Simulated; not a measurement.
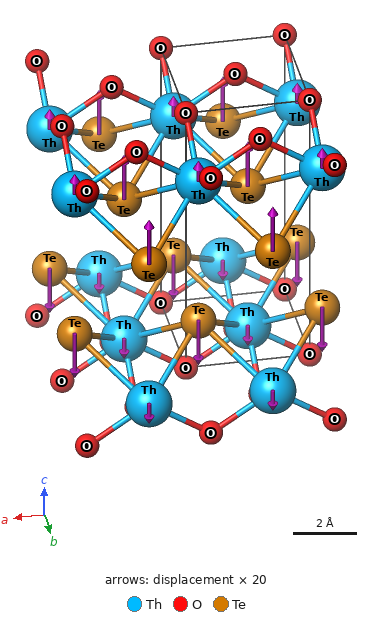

A relaxation of solid ThTeO (built on the PbFCl type). The starting structure is drawn; purple arrows show the displacements (the part carried along by the change of the cell is left out), magnified 20 times.

The picture is a ball-and-stick view of the cell of the calculation, repeated 2 × 2 × 1 with one cell outlined, seen from a free direction.

Case: volume × 1.070.

Level of theory: DFT PBE, spin-orbit coupling, plane waves, PAW.

The input:
```yaml
crystal:
  lattice:
    - [4.0685669473, 0.0, 0.0]
    - [0.0, 4.0685669473, 0.0]
    - [0.0, 0.0, 9.633127876]
  atoms:
    - { symbol: Th, position: [0.5, 0.0, 0.1387155582] }
    - { symbol: Th, position: [0.0, 0.5, 0.8612844418] }
    - { symbol: O, position: [0.0, 0.0, 0.0] }
    - { symbol: O, position: [0.5, 0.5, 0.0] }
    - { symbol: Te, position: [0.5, 0.0, 0.6878829159] }
    - { symbol: Te, position: [0.0, 0.5, 0.3121170841] }
basis:
  ecutwfc: 420
  ecutrho_ratio: 4
kpoints:
  mp_grid: { grid: [8, 8, 4] }
hamiltonian:
  xc: pbe
scf:
  occupations: { method: gaussian, width: 0.05 }
output:
  forces: true
  stress: true
  eigenvalues: true
  populations: true
magnetization:
  noncollinear: true
  spin_orbit: true
relax:
  f_tol: 0.01
  max_steps: 40
  cell: { stress_tol: 0.1, fix: [volume] }
```

Q: What did the optimiser do to the structure, and how much energy did it gain?

A: The largest moves relative to the cell, 0.084 Å, are those of Te5 and Te6. Te6 goes along −c. Largest moves by element: Te 0.084 Å, Th 0.038 Å. O stays in place. The drawn cell changes at constant volume: a = b 4.069 → 4.030 Å (−0.9 %), c 9.633 → 9.819 Å (+1.9 %). Near-neighbour distances that change, for instance: Th1–Te6 3.327 → 3.296 Å, Th1–O3 2.434 → 2.411 Å. The space group stays P4/nmm (No. 129). The energy falls by 6.1 meV per atom in 3 accepted moves (5 points after the start). Largest force component: 0.31 eV/Å at the start, 0.001 eV/Å at the end. The pressure goes from −2.70 to −0.21 GPa. The line search rejected the trial step at point 1 of the run. At 1 point the geometry stayed and the basis and grid were re-selected for the new cell (energy shift of 0.1 meV per atom at most each time).

Cost: the PBE fixed-volume relaxation with spin-orbit coupling behind this (6 atoms in its input) took 2.4 min on 8 threads (processor not recorded). The program was a development build.
